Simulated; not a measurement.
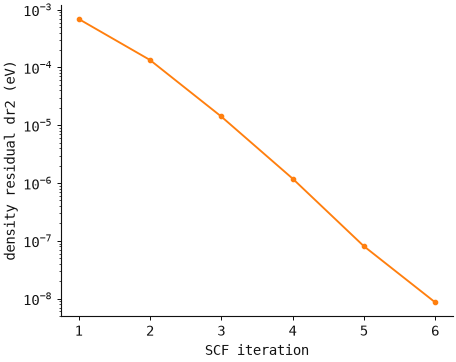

The plot shows the SCF iterations of a calculation: density residual dr2. The starting density is a sum of atomic densities corrected by a trained network, so the first residual is already small.

CsI (4 atoms in the cell), run with an electronic-structure code.

```
crystal:
  lattice:
    - [-2.5623142674, 4.8984367352, 4.8707349036]
    - [2.5623142674, -4.8984367352, 4.8707349036]
    - [2.5623142674, 4.8984367352, -4.8707349036]
  atoms:
    - { symbol: Cs, position: [0.2802786409, 0.2802786409, 0.0] }
    - { symbol: Cs, position: [0.7197213591, 0.7197213591, 0.0] }
    - { symbol: I, position: [0.7242249035, 0.0, 0.7242249035] }
    - { symbol: I, position: [0.2757750965, 0.0, 0.2757750965] }
basis:
  ecutwfc: 420
kpoints:
  mp_grid: { grid: [6, 5, 7] }
hamiltonian:
  xc: pbe
scf:
  occupations: { method: fixed }
  max_iter: 75
output:
  forces: true
  eigenvalues: true
  stress: true
```

Command:
```bash
dft run input.yaml --threads 1 --pin off --max-ram 2560MiB --backend cpu --events-out ev --progress --plain --runs-dir out
```

> How did this run end?

Converged, in 6 iterations. The residual falls at every step. The program put off closing at iteration 5, as it still lacked some of its checks.

> Is anything amiss with this input?

The input holds an odd setting (a mesh that breaks the symmetry). The SCF closed; whether the result suffers can't be told from this run alone.

Cost: the run behind this (4 atoms in its input) took 24 s of wall time on one thread of Intel Xeon Platinum 8581C (Emerald Rapids), with a peak memory of 0.87 GiB. The host was shared, so the time is rough. The program was a development build.
